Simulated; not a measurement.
# IrRu2: properties of a relaxed candidate

Aim: for this structure of IrRu2, see whether it has a gap, which orbitals make up the states near it and how charge is shared, tighten the relaxation, test it by its phonons and repeat the electronic structure at other levels of theory.

Computed with an electronic-structure code (DFT PBE, scalar-relativistic, plane waves, PAW, unless a step names another level, unless a step's input says otherwise).

2 further runs of the same task are left out: 1 that didn't finish, 1 set aside as unsound or not needed. Runs told in other sessions of the task aren't counted.

## (1) Starting point

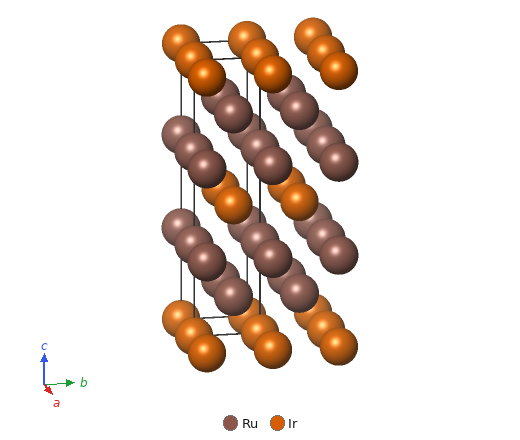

The starting structure, seen slightly off an axis (ruthenium brown, iridium orange). 2×2×1 cells are drawn. Atoms on the faces are drawn again on the opposite ones. The cell drawn here is the conventional one.

Structure file:

```xyz
3
Lattice="-1.3531 1.3531 5.7459 1.3531 -1.3531 5.7459 1.3531 1.3531 -5.7459" Properties=species:S:1:pos:R:3 pbc="T T T"
Ru    0.0000    0.0000    3.8080
Ru    0.0000    0.0000    7.6838
Ir    0.0000    0.0000    0.0000
```

The cell was relaxed beforehand at this level, from a generated guess; it is a trial structure. At a tolerance of 0.05 Å it has space group I4/mmm (No. 139); it has 14.03 Å³/atom, an uncorrected energy of +0.01 eV/atom over the elements.

## (2) Static run: bands, density of states and charges

input.yaml reads:

```yaml
crystal:
  lattice:
    - [-1.3531298, 1.3531298, 5.7458812]
    - [1.3531298, -1.3531298, 5.7458812]
    - [1.3531298, 1.3531298, -5.7458812]
  atoms:
    - { symbol: Ru, position: [0.331366, 0.331366, 0.0] }
    - { symbol: Ru, position: [0.668634, 0.668634, 0.0] }
    - { symbol: Ir, position: [0.0, 0.0, 0.0] }
basis:
  ecutwfc: 420
kpoints:
  mp_grid: { grid: [24, 24, 24] }
  band_path:
    path:
      - [[0.0, 0.0, 0.0], [0.0, 0.0, 0.5], [0.25, 0.25, 0.25], [0.0, 0.5, 0.0], [0.0, 0.0, 0.0], [0.5, 0.5, -0.5], [0.26386455, 0.73613545, -0.26386455]]
      - [[-0.26386455, 0.26386455, 0.26386455], [0.0, 0.0, 0.0]]
      - [[0.0, 0.0, 0.5], [-0.02772909, 0.02772909, 0.5]]
      - [[0.5, 0.5, -0.02772909], [0.5, 0.5, -0.5]]
    npoints: 14
hamiltonian:
  xc: pbe
scf:
  occupations: { method: gaussian, width: 0.1 }
  n_extra_bands: 7
output:
  forces: true
  stress: true
  eigenvalues: true
  populations: true
  dos: { projected: true, de: 0.02, nscf_kmesh: { grid: [29, 29, 29] } }
  bader: true
  write_density: true
  write_potential: true
  elf: true
  volumetric_format: npy
```

On the command line:

```console
> dft run input.yaml --threads 1 --pin off --max-ram 3072MiB --backend cpu --events-out ev --progress --plain --runs-dir out
```

The program printed:

```text
Warning: RAYON_NUM_THREADS=1 ignored (pool sized by the plan → 1); use --threads N
basis.fft_grid_basis auto: the FFT boxes are laid along the combinations [[1, -1, 0], [0, 1, 0], [1, 0, 1]] of the cell's own vectors, 3.827, 6.056 and 2.706 Å long. The dense box has 27×45×20 points. Along the cell's own vectors, as sized, it would have 45×45×45, 3.75 times as many. Of the 16 symmetry operations that the crystal satisfies within crystal.symmetry.tolerance (time reversal apart; of a slab, those that keep its plane) the dense box along the cell's own vectors carries 16, and the one as laid loses 14 of those. basis.fft_grid_basis: typed keeps the cell's own vectors: state it where this run's energies or levels are differenced outside the engine with another run's, or held beside a run that keeps those vectors. Those combinations have planes normal to reciprocal vector 3, as the cell's own vectors have. Each planar average written beside output.write_density, output.write_potential has a row for each plane of the box: 20. The volumetric files lie along those combinations, not along the cell's own vectors: a cube or XSF file states them, and fields.json those of NumPy files.
scf.n_extra_bands = 7 over 25 filled bands (N_el = 49.0): the run solves 32 bands
Engine: dft, x86_64-unknown-linux-gnu
Pseudopotentials: kind: paw
Pseudopotential: Ru, paw, valence charge 16, recommended cutoff 420 eV (normal), Ru.paw
Pseudopotential: Ir, paw, valence charge 17, recommended cutoff 420 eV (normal), Ir.paw
Functional definition: PBE
  parameter kappa = 0.804
  parameter beta = 0.06672455060314922
  exchange = pbe_x(kappa = kappa, mu = beta*pi^2/3)
  correlation = pbe_c(beta = beta)
Crystal: 3 atoms, lattice volume = 42.082 Å³
Basis set: ecut = 420 eV, 831 PW (Γ), FFT grids on a1−a2, a2, a1+a3, exchange–correlation on 54×90×40 points (8 copies of the dense FFT grid, shifted against one another)
Bands: 32, of which v1, the nominal top of the filled ones, is band 25 counted from 1 (24 counted from 0)
Symmetry: 16 space group operations
Space group: I4/mmm (ITA 139), of the structure as read, at distance tolerance 3.5e-5 Å
k-points: 1063 of 13824
Non-local potential: Ru, projectors of the file, l = 0: 3, l = 1: 2, l = 2: 2, l = 3: 1
Non-local potential: Ir, projectors of the file, l = 0: 3, l = 1: 2, l = 2: 2, l = 3: 1
PAW form: soft (Blöchl's): semilocal exchange-correlation on the pseudo side does not see the compensation charge
PAW one-centre angular grid: Ru, 590 points (default); XC on 64 Gauss nodes
PAW one-centre angular grid: Ir, 590 points (default); XC on 64 Gauss nodes
Initial density: superposition of atomic densities (neutral atoms: chi_scale 0, normalization atom), corrected by the library's trained network
Initial wavefunctions: pseudopotential atomic-orbital guess
Functional: x = pbe(κ = 0.804, μ = 0.2195149727645171), c = pbe(β = 0.06672455060314922)
SCF iter   1: F=—  HF=-23692.672456 eV  |F-HF|=—  |Δ(HF+E_count)|=         —  Δρ=1.17e-2  dr2=1.94e-1  ethr=1.77e-3  ⟨swp⟩=5.3  Hψ=118142  notcnv=0  defer=27
preconditioner: auto → Kerker (q_TF=auto, 2.798 Å⁻¹)  [metal: Δε(μ)=0.002 eV  Ē_g=8.007 eV  σ=0.100 eV  W_gap=0.01  n_scr=12 (ndim 8)  ℏωp=28.6 eV  f_vac=0.000  D(μ)=2.93/eV (n_scr^D=34)]
SCF iter   2: F=—  HF=-23692.667240 eV  |F-HF|=—  |Δ(HF+E_count)|=   5.22e-3  Δρ=6.42e-3  dr2=7.11e-2  ethr=3.97e-4  ⟨swp⟩=1.0  Hψ=42520  notcnv=0  defer=27
SCF iter   3: F=—  HF=-23692.662674 eV  |F-HF|=—  |Δ(HF+E_count)|=   4.57e-3  Δρ=1.05e-3  dr2=1.96e-3  ethr=1.45e-4  ⟨swp⟩=1.0  Hψ=31860  notcnv=0  defer=27
SCF iter   4: F=—  HF=-23692.662410 eV  |F-HF|=—  |Δ(HF+E_count)|=   2.65e-4  Δρ=2.69e-4  dr2=4.63e-5  ethr=3.99e-6  ⟨swp⟩=2.4  Hψ=48357  notcnv=0  defer=27
SCF iter   5: F=—  HF=-23692.662408 eV  |F-HF|=—  |Δ(HF+E_count)|=   1.77e-6  Δρ=8.79e-5  dr2=2.71e-6  ethr=9.44e-8  ⟨swp⟩=1.8  Hψ=45658  notcnv=0  defer=27
SCF iter   6: F=—  HF=-23692.662408 eV  |F-HF|=—  |Δ(HF+E_count)|=   3.68e-7  Δρ=1.89e-5  dr2=1.59e-7  ethr=5.53e-9  ⟨swp⟩=2.0  Hψ=43941  notcnv=0  defer=27
SCF iter   7: F=-23692.662408 eV  HF=-23692.662408 eV  |F-HF|=3.90e-9  |Δ(HF+E_count)|=   1.14e-8  Δρ=5.80e-6  dr2=1.09e-8  ethr=2.04e-10  ⟨swp⟩=11.1  Hψ=209812  notcnv=0
SCF 1 converged in 7 iterations: F = -23692.662408 eV  dr2 = 1.09e-8
NSCF: frozen V_eff on 130 k-points
NSCF: frozen V_eff on 1800 k-points
SCF converged after 7 iterations
Free energy (F): -23692.662408 eV
Harris-Foulkes:  -23692.662408 eV  (|F-HF|=3.90e-9)
Internal energy: -23692.648007 eV  (E = F + TS)
E sigma→0 (E₀):  -23692.655207 eV
Entropy (-TS):   -0.014401 eV (-4.800 meV/atom)
Fermi energy:    23.643311 eV
--- Per-component energies (eV) ---
  E_band       = -213.300032
  E_kinetic    = 1649.342332
  E_local      = -3638.699680  (includes V_loc(G=0)·N_el)
  E_nonlocal   = 758.788731
  E_hartree    = 1235.106283
  E_xc         = -648.678728
  E_vxc        = -778.045670  (∫ρ·V_xc dr)
  E_paw        = -16144.676027  (= ΣΔE_a)
  E_vpaw       = -674.897690  (= ΣTr[D̂ρ^β])
  E_aug_tail   = -0.000296  (compensation charges beyond the density's cutoff)
  E_ewald      = -6903.830621
  E_smearing   = -0.014401  (= −TS)
  E_closure    = 0.000000  (closes the sum)
  Σ components = -23692.662408   (vs F -23692.662408, Δ=0.00e0)
--- Forces (eV/Å), atoms counted from 1 ---
  atom   1  Ru    -0.00000000     0.00000000    -0.00195750
  atom   2  Ru     0.00000000    -0.00000000     0.00195750
  atom   3  Ir    -0.00000000     0.00000000     0.00000000
  max |Σ_I F_I| component: 2.71e-20 eV/Å
--- Stress (GPa, compression-positive) ---
        0.023604       0.000000       0.000000
        0.000000       0.023604       0.000000
        0.000000      -0.000000       0.034839
  P = ⅓ Tr σ = 0.0273 GPa (0.273 kbar)
--- Band table (eV; the first three rows and the last of 1063) ---
  k-point 0: bands = ["-68.8542", "-49.3916", "-49.2709", "-25.7434", "-25.5159", "-25.5159", "-19.5875", "-19.1407", "-19.1407", "-19.0776", "-18.9374", "-18.9374", "14.5329", "17.3325", "17.7095", "17.9998", "18.4413", "20.7374", "20.7374", "20.8384", "22.8422", "23.0168", "23.2018", "23.4253", "23.7318", "23.7318", "24.0377", "24.0377", "24.4218", "24.7072", "38.1505", "39.2176"]
  k-point 1: bands = ["-68.8534", "-49.3888", "-49.2701", "-25.7419", "-25.5231", "-25.5226", "-19.5835", "-19.1625", "-19.1498", "-19.0624", "-18.9483", "-18.9442", "14.6334", "17.4154", "17.7688", "18.0763", "18.4946", "20.6613", "20.7861", "20.8914", "22.4313", "22.4858", "23.1199", "23.3068", "23.7293", "24.0359", "24.0598", "24.0980", "24.8600", "24.9087", "38.3181", "38.7764"]
  k-point 2: bands = ["-68.8511", "-49.3805", "-49.2678", "-25.7374", "-25.5443", "-25.5422", "-19.5721", "-19.2034", "-19.1761", "-19.0401", "-18.9798", "-18.9643", "14.9291", "17.6578", "17.9453", "18.2994", "18.6523", "20.4450", "20.9116", "21.0495", "21.6503", "21.7604", "22.8664", "23.3499", "23.7234", "23.8708", "24.0316", "24.0697", "25.6853", "25.7050", "37.8497", "38.8054"]
  k-point 1062: bands = ["-68.8542", "-49.3919", "-49.2707", "-25.7437", "-25.5159", "-25.5159", "-19.5655", "-19.1382", "-19.1382", "-19.1008", "-18.9399", "-18.9399", "15.2649", "17.0552", "17.0956", "17.3426", "19.4294", "20.1383", "21.4225", "21.4225", "21.7905", "21.7905", "21.7964", "22.4594", "23.5191", "23.7312", "25.0912", "25.6343", "25.6343", "26.6595", "36.2050", "36.3375"]
--- Löwdin populations: 3 sites ---
  site symbol       q [e]
     0     Ru     15.9582
     1     Ru     15.9582
     2     Ir     16.7058
  spilling = 0.007711 (of n_electrons = 49.000000)
--- Bader charges: 3 sites ---
  site symbol  charge [e]  shift [e]
     0     Ru      0.1285     0.0001
     1     Ru      0.1285     0.0001
     2     Ir     -0.2570     0.0002
  estimated error of the sums over rays = 3.6e-4 e
```

Run time: 4.5 min. Hardware: 1 thread of Intel Xeon Platinum 8259CL at 2.50GHz (Skylake/Cascade Lake), shared host; peak memory 1.8 GiB.

By site:

| atom | Löwdin electrons | Bader charge (e) | Bader volume (Å³) |
| --- | --- | --- | --- |
| Ru1 | 15.96 | +0.13 | 13.4 |
| Ru2 | 15.96 | +0.13 | 13.4 |
| Ir3 | 16.71 | -0.26 | 15.3 |

The Löwdin counts miss 0.38 of the 49 electrons, which the atomic orbitals do not span, so they are no charges.

bands.tsv at the labelled points (eV, zero at the Fermi level; the bands nearest the Fermi level):

```tsv
point	band 21	band 22	band 23	band 24	band 25	band 26	band 27	band 28
Γ	-0.80	-0.63	-0.44	-0.22	0.09	0.09	0.39	0.39
X	-0.37	0.03	1.44	1.92	1.98	2.03	2.03	2.98
P	0.05	0.05	0.90	1.02	1.92	2.03	2.03	5.07
N	-2.50	-2.34	-2.00	-0.03	0.38	0.47	1.47	1.48
Γ	-0.80	-0.63	-0.44	-0.22	0.09	0.09	0.39	0.39
M	-1.85	-1.85	-1.85	-1.18	-0.12	0.09	1.45	1.99
S	-2.76	-1.48	-1.03	-0.82	-0.39	1.00	1.02	2.04
S0	-2.76	-1.48	-1.03	-0.82	-0.39	1.00	1.02	2.04
Γ	-0.80	-0.63	-0.44	-0.22	0.09	0.09	0.39	0.39
X	-0.37	0.03	1.44	1.92	1.98	2.03	2.03	2.98
R	-0.34	0.05	1.38	1.51	1.90	1.95	2.00	3.46
G	-0.34	0.05	1.38	1.51	1.90	1.95	2.00	3.46
M	-1.85	-1.85	-1.85	-1.18	-0.12	0.09	1.45	1.99
```

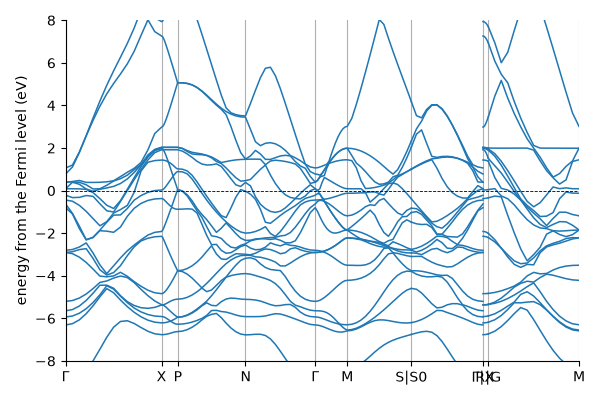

Bands along the path. Deeper bands lie below the window drawn.

Counts of states by energy window (eV from the Fermi level), total and by projection:

```
from  to  total  Ru 5s  Ru 4d  Ir 5d
  -8  -7   0.35   0.11   0.03   0.03
  -7  -6   1.62   0.23   0.59   0.52
  -6  -5   4.14   0.43   1.87   1.67
  -5  -4   3.37   0.13   2.03   1.12
  -4  -3   3.65   0.14   2.29   1.09
  -3  -2   4.83   0.19   2.99   1.45
  -2  -1   3.40   0.12   2.18   0.93
  -1   0   3.47   0.09   2.28   0.96
   0   1   2.97   0.08   2.06   0.75
   1   2   3.79   0.10   2.64   0.96
   2   3   0.78   0.15   0.33   0.12
   3   4   0.76   0.19   0.20   0.09
   4   5   0.75   0.19   0.13   0.07
   5   6   0.70   0.17   0.07   0.04
```

Below -8 eV lie 24 or so more states.

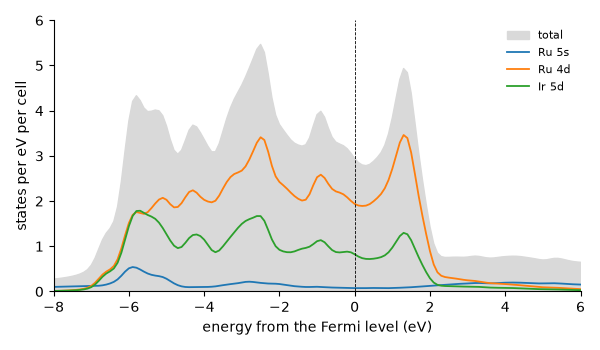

Total and projected density of states, smoothed over about 0.40 eV.

Axes a, b and c in the maps are those of this run's conventional cell (a, b, c = 2.706, 2.706, 11.492 Å).

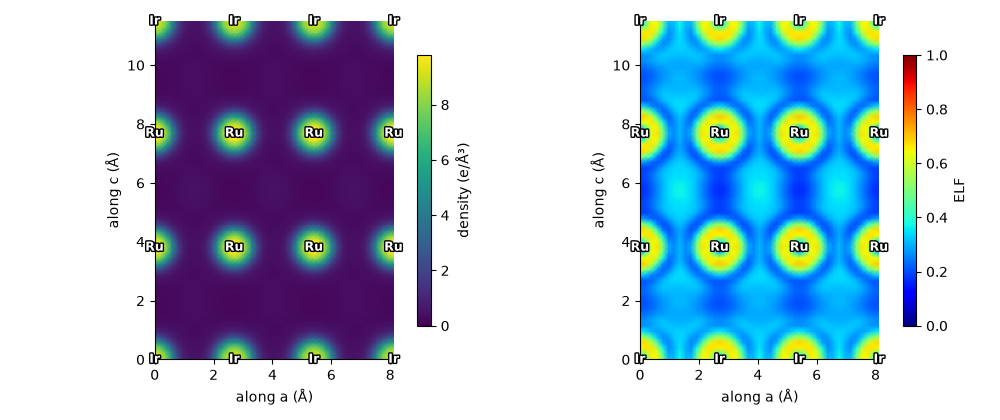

Density (left) and ELF (right) in a lattice plane of the grid's cell (edges 2.71 and 11.49 Å, at 0.000 of the third edge), which holds Ru and Ir. Only atoms in the plane are labelled. Both are smooth fields of the valence electrons: close to the nuclei they are not physical.

(Continued in part 2 of 3.)
